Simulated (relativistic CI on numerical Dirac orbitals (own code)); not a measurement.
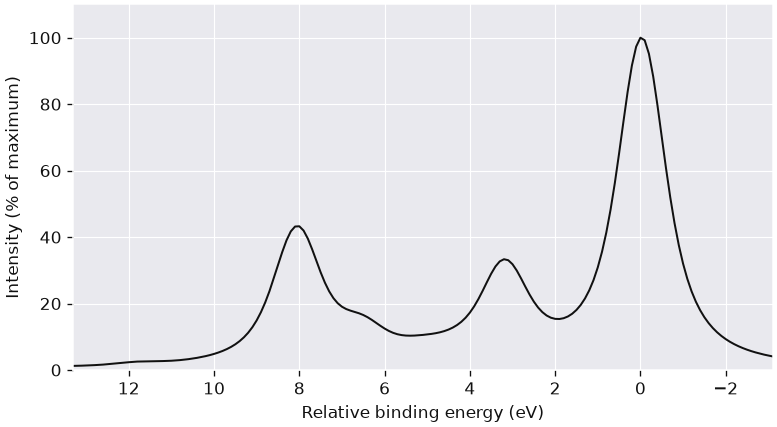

1s photoemission of nominal Cr²⁺ (d⁴) with Δ = 7, U_dd = 6.6, U_pd = 8.5, 10Dq = −0.4 (ligand 0), V(eg) = 1.02, V(t2g) = −1.74 eV, final-state hopping scaled by 1. Charge-transfer multiplet model of a cubic metal–ligand cluster, up to 2 ligand holes (L), atomic integrals computed for Dirac–Coulomb–Breit ions and scaled by 0.8, 300 K, Voigt broadening (Lorentzian 1.1 eV, Gaussian 0.6 eV). Energies are counted from the highest peak in the lower part of the range.

> What does the figure show?

The main maxima lie at 0.0 eV (100), 3.2 eV (33) and 8.0 eV (43), heights in % of the largest. The ground state is 82 % d⁴, 18 % d⁵L and 1 % d⁶L², with 4.19 d electrons and S = 2.00.
